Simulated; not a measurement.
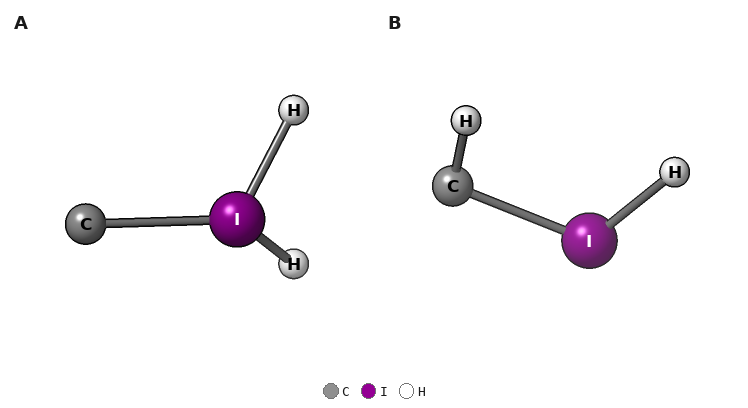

2 stationary structures of one formula. The species has charge +1 and is a spin singlet. Geometries: PBE0-D4/def2-TZVP. Electronic energies: RHF-CCSD(T) (frozen core)/def2-TZVPP, without zero-point energy. No frequency run is at hand to confirm each as a minimum.

Rank them by energy, lowest first.

B is lowest (Cs); A lies 4.305 eV above it (Cs).

Give E(B) − E(A) in eV at these levels too: ωB97M-V/def2-TZVPP; RHF-CCSD(T) (frozen core)/def2-TZVPP; PBE-D4/def2-TZVPP; PBE0-D4/def2-TZVPP; PBE0-D4/def2-TZVP; B3LYP-D4/def2-TZVPP; r2SCAN-D4/def2-TZVPP.

```json
{"level": "ωB97M-V/def2-TZVPP", "E(B) − E(A) (eV)": "−4.504"}
{"level": "RHF-CCSD(T) (frozen core)/def2-TZVPP", "E(B) − E(A) (eV)": "−4.305"}
{"level": "PBE-D4/def2-TZVPP", "E(B) − E(A) (eV)": "−4.178"}
{"level": "PBE0-D4/def2-TZVPP", "E(B) − E(A) (eV)": "−4.408"}
{"level": "PBE0-D4/def2-TZVP", "E(B) − E(A) (eV)": "−4.406"}
{"level": "B3LYP-D4/def2-TZVPP", "E(B) − E(A) (eV)": "−4.373"}
{"level": "r2SCAN-D4/def2-TZVPP", "E(B) − E(A) (eV)": "−4.346"}
```

Run times: 14 timed runs behind this (inputs of 4 atoms) needed 0.75 to 14 s of wall time each (median 2.5 s), on 2 threads of Arm Neoverse V1. Of these: PBE0-D4/def2-TZVPP (2 runs), 0.9 to 1.2 s each; PBE0-D4/def2-TZVP (2 runs), 7.5 to 14 s each. Each time covers all that its run computed. The hosts were shared, so the times are rough. The program was a development build.
